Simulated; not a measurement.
Geometry relaxation of WTe₂ (part 1 of 2)

WTe₂ (slab, 6 atoms in the cell), computed with DFT PBE+D3(BJ), scalar-relativistic, plane waves, PAW, PAW set soft_1, no spin polarisation.

The input holds or restrains some coordinates. Forces given for the steps count only the free coordinates.

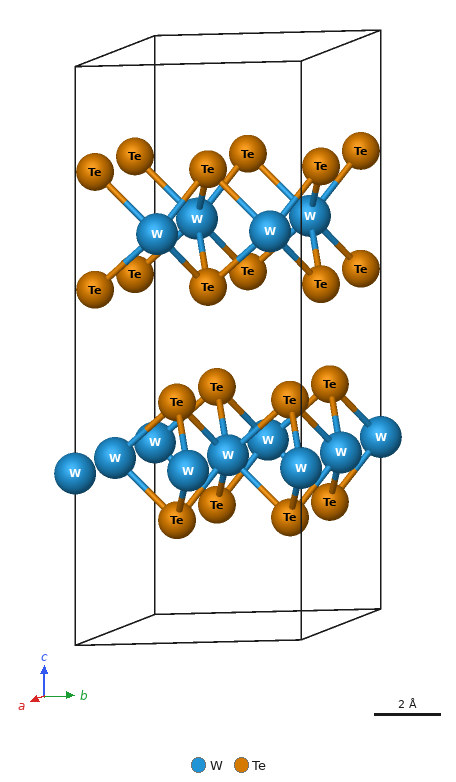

*The input geometry (ball-and-stick view of the 2 × 2 repeat of the cell, with the vacuum cut short, seen slightly off an axis). An atom can appear more than once, as a periodic image.*

The input:
```yaml
crystal:
  lattice:
    - [3.5098378194, 0.0, 0.0]
    - [-1.7549189097, 3.0396087148, 0.0]
    - [0.0, 0.0, 24.796410432]
  atoms:
    - { symbol: W, position: [0.0, 0.0, 0.2550098262] }
    - { symbol: Te, position: [0.3333333333, 0.6666666667, 0.3285294039] }
    - { symbol: Te, position: [0.3333333333, 0.6666666667, 0.1814778801] }
    - { symbol: W, position: [0.8333333333, 1.6666666667, 0.5482916617] }
    - { symbol: Te, position: [0.5, 1.0, 0.6218225147] }
    - { symbol: Te, position: [0.5, 1.0, 0.4747736054] }
basis:
  ecutwfc: 420
kpoints:
  mp_grid: { grid: [9, 9, 1] }
hamiltonian:
  xc: pbe
  pseudopotentials: { kind: paw, paw: { folder: soft_1 } }
  dispersion: d3bj
scf:
  occupations: { method: gaussian, width: 0.05 }
output:
  forces: true
  eigenvalues: true
relax:
  adjacent_minimum: "off"
  f_tol: 0.003
  max_steps: 20
  constraints: [{ site: 2 }, { sites: [0, 1, 3, 4, 5], fix: xy }]
efield:
  axis: 3
  dipole_correction: true
  ramp_width: 0.04
```

Launched with:
```bash
dft run input.yaml --threads 2 --pin off --max-ram 6144MiB --backend cpu --events-out ev --progress --plain --runs-dir out
```

The program's output:
```
Engine: dft, aarch64-unknown-linux-gnu
Pseudopotentials: kind: paw
Pseudopotential: W, paw, valence charge 14, recommended cutoff 420 eV (normal), [file]
Pseudopotential: Te, paw, valence charge 16, recommended cutoff 420 eV (normal), [file]
Functional definition: PBE
  parameter kappa = 0.804
  parameter beta = 0.06672455060314922
  exchange = pbe_x(kappa = kappa, mu = beta*pi^2/3)
  correlation = pbe_c(beta = beta)
Crystal: 6 atoms, lattice volume = 264.541 Å³
Basis set: ecut = 420 eV, 5153 PW (Γ), exchange–correlation on 48×48×360 points (8 copies of the dense FFT grid, shifted against one another)
Bands: 56, of which v1, the nominal top of the filled ones, is band 46 counted from 1 (45 counted from 0)
Symmetry: 2 space group operations
k-points: 25 of 81 (time reversal used)
Non-local potential: W, projectors of the file, l = 0: 3, l = 1: 2, l = 2: 2, l = 3: 1
Non-local potential: Te, projectors of the file, l = 0: 2, l = 1: 2, l = 2: 2, l = 3: 1
PAW form: soft (Blöchl's): semilocal exchange-correlation on the pseudo side does not see the compensation charge
PAW one-centre angular grid: W, 590 points (default); XC on 64 Gauss nodes
PAW one-centre angular grid: Te, 590 points (default); XC on 64 Gauss nodes
Initial density: superposition of atomic densities (neutral atoms: chi_scale 0, normalization atom)
Initial wavefunctions: pseudopotential atomic-orbital guess
Functional: x = pbe(κ = 0.804, μ = 0.2195149727645171), c = pbe(β = 0.06672455060314922)
SCF iter   1: F=—  HF=-48695.845961 eV  |F-HF|=—  |Δ(HF+E_count)|=         —  Δρ=2.22e-2  dr2=4.79e0  ethr=3.10e-3  p=0.000 e·Å  D=3.52e-7 V/Å  ΔV_dip=-0.00 eV  dr2_dipole=1.94e-8  V_vac-E_F(+/−)=5.68/5.68 eV  ⟨swp⟩=11.3  Hψ=6555  notcnv=0  defer=1
efield: sawtooth ramp at fractional position 0.8817 (placed from the atoms, in the widest stretch of the axis that holds none; the zero of the levels goes with the place), width 0.0400; the density the first Hamiltonian is built on has a dipole p = 0.000 e·Å; the dipole correction subtracts the counter field D = 3.52e-7 V/Å, which shifts the + side's vacuum level by -0.00 eV against the − side's; the planar-averaged density in the ramp window peaks in size at 2.5e-6 e/Å³
preconditioner: auto → Resta (q_TF=auto, 2.288 Å⁻¹)  ε∞=4.2  [insulator: Δε(μ)=0.956 eV  Ē_g=7.705 eV  σ=0.050 eV  W_gap=1.00  n_scr=60 (ndim 8)  ℏωp=13.7 eV  f_vac=0.415  D(μ)=0.00/eV (n_scr^D=0)  ε∞_Penn≈4.2  vacuum switching on, ρ_ref=4.3e-3 e/Å³]
SCF iter   2: F=—  HF=-48695.206334 eV  |F-HF|=—  |Δ(HF+E_count)|=   6.40e-1  Δρ=1.58e-2  dr2=8.45e-1  ethr=3.10e-3  p=-0.000 e·Å  D=-5.00e-5 V/Å  ΔV_dip=0.00 eV  dr2_dipole=7.38e-8  V_vac-E_F(+/−)=4.41/4.40 eV  ⟨swp⟩=3.0  Hψ=2080  notcnv=0  defer=90
SCF iter   3: F=—  HF=-48695.081351 eV  |F-HF|=—  |Δ(HF+E_count)|=   1.25e-1  Δρ=6.75e-3  dr2=3.26e-1  ethr=9.18e-4  p=-0.000 e·Å  D=-9.51e-6 V/Å  ΔV_dip=0.00 eV  dr2_dipole=2.97e-8  V_vac-E_F(+/−)=4.60/4.60 eV  ⟨swp⟩=2.8  Hψ=1900  notcnv=0  defer=90
SCF iter   4: F=—  HF=-48695.034406 eV  |F-HF|=—  |Δ(HF+E_count)|=   4.69e-2  Δρ=1.64e-3  dr2=9.55e-3  ethr=3.55e-4  p=-0.000 e·Å  D=-3.74e-5 V/Å  ΔV_dip=0.00 eV  dr2_dipole=1.16e-7  V_vac-E_F(+/−)=4.17/4.17 eV  ⟨swp⟩=2.6  Hψ=1949  notcnv=0  defer=92
SCF iter   5: F=—  HF=-48695.035385 eV  |F-HF|=—  |Δ(HF+E_count)|=   9.79e-4  Δρ=4.58e-4  dr2=3.51e-3  ethr=1.04e-5  p=0.000 e·Å  D=8.12e-5 V/Å  ΔV_dip=-0.00 eV  dr2_dipole=1.22e-6  V_vac-E_F(+/−)=4.13/4.14 eV  ⟨swp⟩=3.2  Hψ=2571  notcnv=0  defer=92
SCF iter   6: F=—  HF=-48695.035612 eV  |F-HF|=—  |Δ(HF+E_count)|=   2.27e-4  Δρ=2.90e-4  dr2=2.46e-3  ethr=3.81e-6  p=-0.000 e·Å  D=-1.13e-4 V/Å  ΔV_dip=0.00 eV  dr2_dipole=1.90e-6  V_vac-E_F(+/−)=4.07/4.07 eV  ⟨swp⟩=2.0  Hψ=1565  notcnv=0  defer=92
SCF iter   7: F=—  HF=-48695.035525 eV  |F-HF|=—  |Δ(HF+E_count)|=   8.76e-5  Δρ=9.88e-5  dr2=5.17e-5  ethr=2.68e-6  p=0.000 e·Å  D=1.22e-5 V/Å  ΔV_dip=-0.00 eV  dr2_dipole=1.68e-8  V_vac-E_F(+/−)=4.06/4.06 eV  ⟨swp⟩=1.9  Hψ=1538  notcnv=0  defer=92
SCF iter   8: F=—  HF=-48695.035583 eV  |F-HF|=—  |Δ(HF+E_count)|=   5.84e-5  Δρ=2.16e-5  dr2=4.15e-6  ethr=5.62e-8  p=-0.000 e·Å  D=-5.61e-5 V/Å  ΔV_dip=0.00 eV  dr2_dipole=4.86e-7  V_vac-E_F(+/−)=4.06/4.05 eV  ⟨swp⟩=2.0  Hψ=1774  notcnv=0  defer=92
SCF iter   9: F=—  HF=-48695.035585 eV  |F-HF|=—  |Δ(HF+E_count)|=   1.76e-6  Δρ=1.25e-5  dr2=4.36e-6  ethr=4.51e-9  p=0.000 e·Å  D=1.40e-4 V/Å  ΔV_dip=-0.00 eV  dr2_dipole=3.01e-6  V_vac-E_F(+/−)=4.05/4.05 eV  ⟨swp⟩=2.4  Hψ=1773  notcnv=0  defer=92
iter 10 did not close the SCF: its close was put off until two iterations running show no level that it waits for move by more than its bar (scf_convergence_deferred on its scf_iter line)
SCF iter  10: F=-48695.035584 eV  HF=-48695.035584 eV  |F-HF|=2.47e-7  |Δ(HF+E_count)|=   4.56e-7  Δρ=4.38e-6  dr2=2.09e-7  ethr=2.45e-10  p=-0.000 e·Å  D=-2.50e-5 V/Å  ΔV_dip=0.00 eV  dr2_dipole=1.01e-7  V_vac-E_F(+/−)=4.05/4.05 eV  ⟨swp⟩=13.4  Hψ=7419  notcnv=0
iter 11 did not close the SCF: its close was put off until two iterations running show no level that it waits for move by more than its bar (scf_convergence_deferred on its scf_iter line)
SCF iter  11: F=-48695.035584 eV  HF=-48695.035584 eV  |F-HF|=7.40e-9  |Δ(HF+E_count)|=   1.92e-9  Δρ=1.54e-6  dr2=1.71e-8  ethr=2.28e-10  p=-0.000 e·Å  D=-3.08e-6 V/Å  ΔV_dip=0.00 eV  dr2_dipole=1.74e-9  V_vac-E_F(+/−)=4.05/4.05 eV  ⟨swp⟩=2.4  Hψ=4686  notcnv=0
SCF iter  12: F=-48695.035584 eV  HF=-48695.035584 eV  |F-HF|=2.36e-8  |Δ(HF+E_count)|=   6.88e-9  Δρ=1.57e-6  dr2=2.62e-8  ethr=1.86e-11  p=0.000 e·Å  D=1.40e-6 V/Å  ΔV_dip=-0.00 eV  dr2_dipole=2.02e-11  V_vac-E_F(+/−)=4.05/4.05 eV  ⟨swp⟩=2.4  Hψ=4437  notcnv=0
SCF 1 converged in 12 iterations: F = -48695.035584 eV  dr2 = 2.62e-8
  greatest PAW one-centre occupation: 0.999 electrons in one spin orbital (limit 2), on the W atom at site 0 (counted from 0), in its partial waves of l = 0
relax step   1: F+E_penalty+E_count = -48695.03558436 eV  Δ(F+E_penalty+E_count) = +0.000e0 eV  max|allowed force component| = 5.045e-2 eV/Å  Δτ_max = 0.0000 Å  (12 SCF iters, dr2 threshold 2.25e-7 eV, accepted)
Initial density: handed on by an earlier stage of this run
Initial wavefunctions: those handed on with the density
iter 1 solved again at ethr=1.51e-4 eV; its pass at ethr=3.10e-3 eV (dr2=1.39e-1 eV) is discarded
SCF iter   1: F=—  HF=-48695.048162 eV  |F-HF|=—  |Δ(HF+E_count)|=         —  Δρ=7.56e-3  dr2=1.38e-1  ethr=1.51e-4  p=0.000 e·Å  D=3.92e-6 V/Å  ΔV_dip=-0.00 eV  dr2_dipole=6.84e-3  V_vac-E_F(+/−)=4.08/4.08 eV  ⟨swp⟩=1.5  Hψ=5404  notcnv=0  defer=96
efield: sawtooth ramp at fractional position 0.8817 (handed on by an earlier solve), width 0.0400; the density the first Hamiltonian is built on has a dipole p = 0.000 e·Å; the dipole correction subtracts the counter field D = 3.92e-6 V/Å, which shifts the + side's vacuum level by -0.00 eV against the − side's; the planar-averaged density in the ramp window peaks in size at 4.1e-6 e/Å³
preconditioner: auto → Resta (q_TF=auto, 2.288 Å⁻¹)  ε∞=4.2  [insulator: Δε(μ)=1.134 eV  Ē_g=7.634 eV  σ=0.050 eV  W_gap=1.00  n_scr=60 (ndim 8)  ℏωp=13.7 eV  f_vac=0.421  D(μ)=0.00/eV (n_scr^D=0)  ε∞_Penn≈4.2  vacuum switching on, ρ_ref=4.2e-3 e/Å³]
SCF iter   2: F=—  HF=-48695.034904 eV  |F-HF|=—  |Δ(HF+E_count)|=   1.33e-2  Δρ=3.87e-3  dr2=3.91e-2  ethr=1.51e-4  p=-0.016 e·Å  D=-1.12e-2 V/Å  ΔV_dip=0.28 eV  dr2_dipole=5.70e-3  V_vac-E_F(+/−)=4.29/4.02 eV  ⟨swp⟩=2.3  Hψ=1719  notcnv=0  defer=96
SCF iter   3: F=—  HF=-48695.033074 eV  |F-HF|=—  |Δ(HF+E_count)|=   1.83e-3  Δρ=2.19e-3  dr2=2.55e-2  ethr=4.25e-5  p=0.003 e·Å  D=1.73e-3 V/Å  ΔV_dip=-0.04 eV  dr2_dipole=3.63e-3  V_vac-E_F(+/−)=4.05/4.09 eV  ⟨swp⟩=2.1  Hψ=2559  notcnv=0  defer=96
SCF iter   4: F=—  HF=-48695.031500 eV  |F-HF|=—  |Δ(HF+E_count)|=   1.57e-3  Δρ=3.46e-4  dr2=4.14e-4  ethr=2.77e-5  p=-0.003 e·Å  D=-2.17e-3 V/Å  ΔV_dip=0.05 eV  dr2_dipole=1.49e-4  V_vac-E_F(+/−)=4.12/4.07 eV  ⟨swp⟩=1.5  Hψ=1583  notcnv=0  defer=96
SCF iter   5: F=—  HF=-48695.031590 eV  |F-HF|=—  |Δ(HF+E_count)|=   9.05e-5  Δρ=2.25e-4  dr2=7.11e-4  ethr=4.50e-7  p=0.000 e·Å  D=3.23e-4 V/Å  ΔV_dip=-0.01 eV  dr2_dipole=8.79e-5  V_vac-E_F(+/−)=4.08/4.08 eV  ⟨swp⟩=3.0  Hψ=2027  notcnv=0  defer=96
SCF iter   6: F=—  HF=-48695.031530 eV  |F-HF|=—  |Δ(HF+E_count)|=   6.02e-5  Δρ=5.22e-5  dr2=1.16e-5  ethr=4.50e-7  p=-0.000 e·Å  D=-2.37e-4 V/Å  ΔV_dip=0.01 eV  dr2_dipole=1.37e-6  V_vac-E_F(+/−)=4.08/4.08 eV  ⟨swp⟩=2.0  Hψ=1626  notcnv=0  defer=96
SCF iter   7: F=—  HF=-48695.031570 eV  |F-HF|=—  |Δ(HF+E_count)|=   3.94e-5  Δρ=3.49e-5  dr2=2.39e-5  ethr=1.26e-8  p=0.000 e·Å  D=2.39e-4 V/Å  ΔV_dip=-0.01 eV  dr2_dipole=1.56e-6  V_vac-E_F(+/−)=4.08/4.08 eV  ⟨swp⟩=3.1  Hψ=2302  notcnv=0  defer=96
SCF iter   8: F=—  HF=-48695.031568 eV  |F-HF|=—  |Δ(HF+E_count)|=   1.84e-6  Δρ=9.49e-6  dr2=7.64e-7  ethr=1.26e-8  p=0.000 e·Å  D=1.51e-4 V/Å  ΔV_dip=-0.00 eV  dr2_dipole=1.93e-7  V_vac-E_F(+/−)=4.08/4.08 eV  ⟨swp⟩=2.0  Hψ=1616  notcnv=0  defer=96
SCF iter   9: F=-48695.031568 eV  HF=-48695.031568 eV  |F-HF|=1.59e-9  |Δ(HF+E_count)|=   5.05e-8  Δρ=2.59e-6  dr2=3.60e-8  ethr=1.73e-10  p=0.000 e·Å  D=2.22e-4 V/Å  ΔV_dip=-0.01 eV  dr2_dipole=7.89e-10  V_vac-E_F(+/−)=4.08/4.08 eV  ⟨swp⟩=13.3  Hψ=6591  notcnv=0
SCF 2 converged in 9 iterations: F = -48695.031568 eV  dr2 = 3.60e-8
relax step   2: F+E_penalty+E_count = -48695.03156778 eV  Δ(F+E_penalty+E_count) = +4.017e-3 eV  max|allowed force component| = 2.421e-1 eV/Å  Δτ_max = 0.1970 Å  (9 SCF iters, dr2 threshold 1.59e-7 eV, rejected (line search))
SCF iter   1: F=—  HF=-48695.046139 eV  |F-HF|=—  |Δ(HF+E_count)|=         —  Δρ=5.39e-3  dr2=6.97e-2  ethr=7.39e-4  p=0.000 e·Å  D=2.19e-4 V/Å  ΔV_dip=-0.01 eV  dr2_dipole=2.76e-3  V_vac-E_F(+/−)=4.04/4.05 eV  ⟨swp⟩=5.1  Hψ=3683  notcnv=0  defer=79
efield: sawtooth ramp at fractional position 0.8817 (handed on by an earlier solve), width 0.0400; the density the first Hamiltonian is built on has a dipole p = 0.000 e·Å; the dipole correction subtracts the counter field D = 2.19e-4 V/Å, which shifts the + side's vacuum level by -0.01 eV against the − side's; the planar-averaged density in the ramp window peaks in size at 1.7e-6 e/Å³
preconditioner: auto → Resta (q_TF=auto, 2.288 Å⁻¹)  ε∞=4.2  [insulator: Δε(μ)=1.179 eV  Ē_g=7.616 eV  σ=0.050 eV  W_gap=1.00  n_scr=60 (ndim 8)  ℏωp=13.7 eV  f_vac=0.421  D(μ)=0.00/eV (n_scr^D=0)  ε∞_Penn≈4.2  vacuum switching on, ρ_ref=4.2e-3 e/Å³]
SCF iter   2: F=—  HF=-48695.039534 eV  |F-HF|=—  |Δ(HF+E_count)|=   6.61e-3  Δρ=2.75e-3  dr2=2.00e-2  ethr=7.57e-5  p=0.011 e·Å  D=7.21e-3 V/Å  ΔV_dip=-0.18 eV  dr2_dipole=2.27e-3  V_vac-E_F(+/−)=3.92/4.10 eV  ⟨swp⟩=2.2  Hψ=1937  notcnv=0  defer=96
SCF iter   3: F=—  HF=-48695.038567 eV  |F-HF|=—  |Δ(HF+E_count)|=   9.67e-4  Δρ=1.57e-3  dr2=1.24e-2  ethr=2.17e-5  p=-0.001 e·Å  D=-9.24e-4 V/Å  ΔV_dip=0.02 eV  dr2_dipole=1.48e-3  V_vac-E_F(+/−)=4.06/4.04 eV  ⟨swp⟩=2.0  Hψ=2501  notcnv=0  defer=96
SCF iter   4: F=—  HF=-48695.037818 eV  |F-HF|=—  |Δ(HF+E_count)|=   7.49e-4  Δρ=2.52e-4  dr2=2.53e-4  ethr=1.35e-5  p=0.002 e·Å  D=1.65e-3 V/Å  ΔV_dip=-0.04 eV  dr2_dipole=9.39e-5  V_vac-E_F(+/−)=4.02/4.06 eV  ⟨swp⟩=2.0  Hψ=1504  notcnv=0  defer=96
SCF iter   5: F=—  HF=-48695.037857 eV  |F-HF|=—  |Δ(HF+E_count)|=   3.93e-5  Δρ=1.66e-4  dr2=3.71e-4  ethr=2.75e-7  p=-0.000 e·Å  D=-1.76e-4 V/Å  ΔV_dip=0.00 eV  dr2_dipole=6.75e-5  V_vac-E_F(+/−)=4.05/4.05 eV  ⟨swp⟩=3.1  Hψ=2019  notcnv=0  defer=96
SCF iter   6: F=—  HF=-48695.037824 eV  |F-HF|=—  |Δ(HF+E_count)|=   3.29e-5  Δρ=3.92e-5  dr2=7.54e-6  ethr=2.75e-7  p=0.000 e·Å  D=3.02e-4 V/Å  ΔV_dip=-0.01 eV  dr2_dipole=3.35e-7  V_vac-E_F(+/−)=4.04/4.05 eV  ⟨swp⟩=2.0  Hψ=1584  notcnv=0  defer=96
SCF iter   7: F=—  HF=-48695.037866 eV  |F-HF|=—  |Δ(HF+E_count)|=   4.17e-5  Δρ=2.55e-5  dr2=1.46e-5  ethr=8.20e-9  p=0.000 e·Å  D=2.89e-5 V/Å  ΔV_dip=-0.00 eV  dr2_dipole=1.21e-6  V_vac-E_F(+/−)=4.04/4.05 eV  ⟨swp⟩=3.0  Hψ=2294  notcnv=0  defer=98
SCF iter   8: F=—  HF=-48695.037865 eV  |F-HF|=—  |Δ(HF+E_count)|=   8.25e-7  Δρ=1.15e-5  dr2=1.12e-6  ethr=8.20e-9  p=0.000 e·Å  D=1.17e-4 V/Å  ΔV_dip=-0.00 eV  dr2_dipole=3.01e-7  V_vac-E_F(+/−)=4.05/4.05 eV  ⟨swp⟩=2.0  Hψ=1594  notcnv=0  defer=98
SCF iter   9: F=-48695.037865 eV  HF=-48695.037865 eV  |F-HF|=2.33e-8  |Δ(HF+E_count)|=   9.49e-8  Δρ=2.54e-6  dr2=5.69e-8  ethr=1.09e-10  p=0.000 e·Å  D=5.26e-5 V/Å  ΔV_dip=-0.00 eV  dr2_dipole=9.08e-9  V_vac-E_F(+/−)=4.05/4.05 eV  ⟨swp⟩=12.6  Hψ=7120  notcnv=0
SCF 3 converged in 9 iterations: F = -48695.037865 eV  dr2 = 5.69e-8
relax step   3: F+E_penalty+E_count = -48695.03786492 eV  Δ(F+E_penalty+E_count) = -2.281e-3 eV  max|allowed force component| = 9.286e-3 eV/Å  Δτ_max = 0.0578 Å  (9 SCF iters, dr2 threshold 1.00e-7 eV, accepted)
SCF iter   1: F=—  HF=-48695.038914 eV  |F-HF|=—  |Δ(HF+E_count)|=         —  Δρ=1.51e-3  dr2=5.42e-3  ethr=5.86e-5  p=0.000 e·Å  D=5.32e-5 V/Å  ΔV_dip=-0.00 eV  dr2_dipole=3.90e-4  V_vac-E_F(+/−)=4.05/4.05 eV  ⟨swp⟩=3.5  Hψ=2894  notcnv=0  defer=98
efield: sawtooth ramp at fractional position 0.8817 (handed on by an earlier solve), width 0.0400; the density the first Hamiltonian is built on has a dipole p = 0.000 e·Å; the dipole correction subtracts the counter field D = 5.32e-5 V/Å, which shifts the + side's vacuum level by -0.00 eV against the − side's; the planar-averaged density in the ramp window peaks in size at 1.3e-6 e/Å³
preconditioner: auto → Resta (q_TF=auto, 2.288 Å⁻¹)  ε∞=4.2  [insulator: Δε(μ)=1.184 eV  Ē_g=7.611 eV  σ=0.050 eV  W_gap=1.00  n_scr=60 (ndim 8)  ℏωp=13.7 eV  f_vac=0.421  D(μ)=0.00/eV (n_scr^D=0)  ε∞_Penn≈4.2  vacuum switching on, ρ_ref=4.2e-3 e/Å³]
SCF iter   2: F=—  HF=-48695.038416 eV  |F-HF|=—  |Δ(HF+E_count)|=   4.98e-4  Δρ=7.68e-4  dr2=1.55e-3  ethr=5.89e-6  p=-0.004 e·Å  D=-2.61e-3 V/Å  ΔV_dip=0.06 eV  dr2_dipole=3.49e-4  V_vac-E_F(+/−)=4.10/4.03 eV  ⟨swp⟩=1.9  Hψ=1834  notcnv=0  defer=98
SCF iter   3: F=—  HF=-48695.038330 eV  |F-HF|=—  |Δ(HF+E_count)|=   8.57e-5  Δρ=4.52e-4  dr2=9.54e-4  ethr=1.68e-6  p=0.001 e·Å  D=4.15e-4 V/Å  ΔV_dip=-0.01 eV  dr2_dipole=1.94e-4  V_vac-E_F(+/−)=4.04/4.05 eV  ⟨swp⟩=2.0  Hψ=2397  notcnv=0  defer=98
SCF iter   4: F=—  HF=-48695.038266 eV  |F-HF|=—  |Δ(HF+E_count)|=   6.38e-5  Δρ=6.99e-5  dr2=1.78e-5  ethr=1.04e-6  p=-0.001 e·Å  D=-4.66e-4 V/Å  ΔV_dip=0.01 eV  dr2_dipole=7.67e-6  V_vac-E_F(+/−)=4.06/4.04 eV  ⟨swp⟩=2.0  Hψ=1499  notcnv=0  defer=98
SCF iter   5: F=—  HF=-48695.038266 eV  |F-HF|=—  |Δ(HF+E_count)|=   4.33e-7  Δρ=4.15e-5  dr2=3.23e-5  ethr=1.93e-8  p=0.000 e·Å  D=4.07e-5 V/Å  ΔV_dip=-0.00 eV  dr2_dipole=4.31e-6  V_vac-E_F(+/−)=4.05/4.05 eV  ⟨swp⟩=3.0  Hψ=2097  notcnv=0  defer=98
SCF iter   6: F=—  HF=-48695.038261 eV  |F-HF|=—  |Δ(HF+E_count)|=   4.53e-6  Δρ=1.08e-5  dr2=5.04e-7  ethr=1.93e-8  p=-0.000 e·Å  D=-7.16e-5 V/Å  ΔV_dip=0.00 eV  dr2_dipole=8.25e-9  V_vac-E_F(+/−)=4.05/4.05 eV  ⟨swp⟩=2.0  Hψ=1584  notcnv=0  defer=98
SCF iter   7: F=—  HF=-48695.038304 eV  |F-HF|=—  |Δ(HF+E_count)|=   4.26e-5  Δρ=4.39e-6  dr2=3.70e-7  ethr=5.47e-10  p=-0.000 e·Å  D=-4.79e-6 V/Å  ΔV_dip=0.00 eV  dr2_dipole=3.92e-10  V_vac-E_F(+/−)=4.05/4.05 eV  ⟨swp⟩=2.8  Hψ=2200  notcnv=0  defer=98
SCF iter   8: F=—  HF=-48695.038304 eV  |F-HF|=—  |Δ(HF+E_count)|=   1.16e-8  Δρ=3.02e-6  dr2=8.69e-8  ethr=4.02e-10  p=-0.000 e·Å  D=-7.25e-6 V/Å  ΔV_dip=0.00 eV  dr2_dipole=1.24e-8  V_vac-E_F(+/−)=4.05/4.05 eV  ⟨swp⟩=2.0  Hψ=1566  notcnv=0  defer=98
SCF iter   9: F=-48695.038304 eV  HF=-48695.038304 eV  |F-HF|=4.37e-11  |Δ(HF+E_count)|=   6.96e-9  Δρ=8.16e-7  dr2=3.17e-9  ethr=9.78e-12  p=0.000 e·Å  D=6.38e-6 V/Å  ΔV_dip=-0.00 eV  dr2_dipole=1.47e-10  V_vac-E_F(+/−)=4.05/4.05 eV  ⟨swp⟩=12.6  Hψ=7090  notcnv=0
SCF 4 converged in 9 iterations: F = -48695.038304 eV  dr2 = 3.17e-9
relax step   4: F+E_penalty+E_count = -48695.03830387 eV  Δ(F+E_penalty+E_count) = -4.390e-4 eV  max|allowed force component| = 3.627e-3 eV/Å  Δτ_max = 0.0375 Å  (9 SCF iters, accepted)
```
